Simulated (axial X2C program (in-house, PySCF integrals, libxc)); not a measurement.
# Run report: RgH, relativistic diatomic calculation

- system: RgH, single determinant with Ω = 0.
- method: HF, two-component X2C with atomic mean-field Coulomb and Gaunt terms, Rg dyall-cv3z, H dyall-v3z (cores contracted) (axial X2C program (in-house, PySCF integrals, libxc))

## Input
```
{"zs": [111, 1], "q": 0, "bas": ["dyall-cv3z", "dyall-v3z"], "levels": ["PBE0", "HF", "B97-3"], "cc": true, "r0": 1.53, "thr": -2.0, "nmax": 90, "npts": 10, "nst": 2, "ntry": 6}
```

The line is the task of a batch: nuclear charges, charge, bases, the levels to run, a first guess of the distance and further settings. This report covers HF with spin-orbit coupling. The log is that of the reference distance 1.532 Å.

Hardware: 1 thread of Arm Neoverse N1, 16 GiB of memory available, shared host.

The run was one of a batch that the task file lists, launched with:
```bash
python <driver script> task.json out
```

## Output
```
two-component X2C + atomic mean field  HF
basis functions 231  fitting functions 1036  grid points 5061
iter        total energy     max residual
   1     -46087.661431279     2.73e+00
   2     -46087.708085390     1.83e-02
   3     -46087.708933516     2.63e-03
   4     -46087.709089485     2.58e-03
   5     -46087.709154161     5.97e-04
   6     -46087.709189323     2.14e-04
   7     -46087.709199010     1.46e-04
   8     -46087.709202112     1.06e-04
   9     -46087.709204015     6.73e-05
  10     -46087.709204729     2.40e-05
  11     -46087.709204814     7.28e-06
  12     -46087.709204819     1.93e-06
  13     -46087.709204820     9.22e-07
converged
one-electron -61981.95785902  Coulomb 16609.65447239  exact exchange -693.39251475  xc functional 0.00000000  nuclear repulsion 38.34116868  atomic mean-field constant -60.35447212
correlated 12  virtual 246  natural virtual 90  E(MP2) -0.416261566  MP2 remainder -0.015511082
iter   CCSD correlation   residual
   1     -0.364482594   1.40e-01
   2     -0.376539045   5.11e-02
   3     -0.378894727   2.24e-02
   4     -0.379009795   6.96e-03
   5     -0.379092674   3.10e-03
   6     -0.379110978   1.36e-03
   7     -0.379110669   5.38e-04
   8     -0.379117505   1.87e-04
   9     -0.379113091   6.76e-05
  10     -0.379114180   1.87e-05
  11     -0.379113790   6.70e-06
  12     -0.379114019   2.74e-06
  13     -0.379114010   1.21e-06
(T) -0.017684379431745546  T1 0.0313  D1 0.0681  max T2 0.057
```

## The points of the curve

```csv
R (Å),E (hartree),"dipole (D; origin at the first atom, positive when the second is positive)",highest filled (eV),lowest empty (eV)
1.333,−46087.683768,−0.41,−10.21,0.25
1.394,−46087.698886,−0.38,−10.22,0.21
1.440,−46087.705369,−0.36,−10.23,0.17
1.486,−46087.708587,−0.34,−10.24,0.13
1.532,−46087.709205,−0.32,−10.25,0.09
1.586,−46087.707331,−0.29,−10.28,0.04
1.639,−46087.703305,−0.28,−10.30,−0.01
1.708,−46087.695805,−0.26,−10.34,−0.09
1.792,−46087.684277,−0.25,−10.40,−0.20
1.915,−46087.664972,−0.27,−10.42,−0.37
```

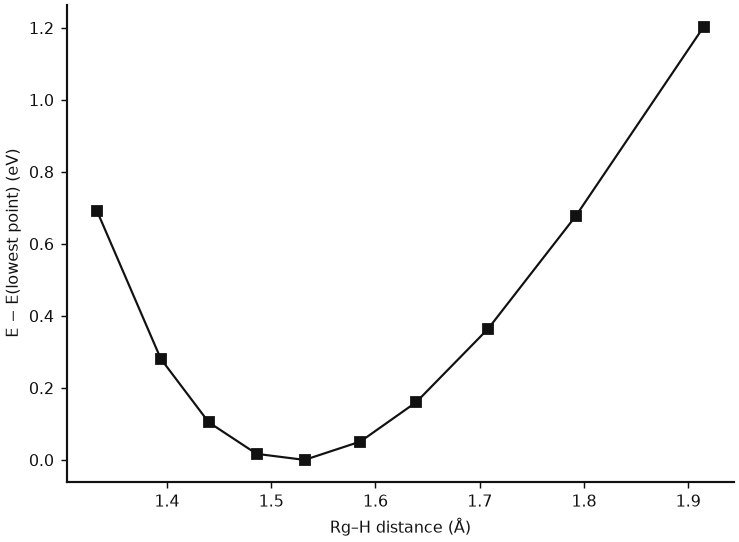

Energy at 10 bond lengths, for one set of occupations held fixed; the line joins the points. A polynomial of degree 6 through 9 points gives rₑ = 1.521 Å, ωₑ = 2760 cm⁻¹, ωₑxₑ = 41 cm⁻¹ and Bₑ = 7.255 cm⁻¹. The minimum lies 1.51 eV below Rg + H, each computed as one determinant at the same level.

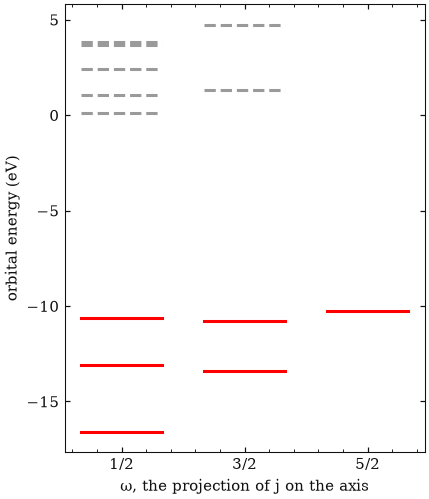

Orbital energies near the frontier at 1.53 Å, filled (solid) and empty (dashed); the Kramers partners at −ω are degenerate and not drawn. The highest filled spinor (5/2; 100 % Rg d) lies at −10.25 eV, the lowest empty one (1/2; 75 % Rg p, 13 % Rg d) at 0.09 eV.

## Results in brief

```tsv
quantity	value
outcome	converged
bond length rₑ	1.521 Å
ωₑ	2760 cm⁻¹
energy at the minimum	−46087.70926 hartree
depth below the fragments	1.51 eV
wall time	8.8 s
peak memory	0.8 GiB
```

## Remarks

Hartree–Fock lacks correlation, so it usually binds too weakly.
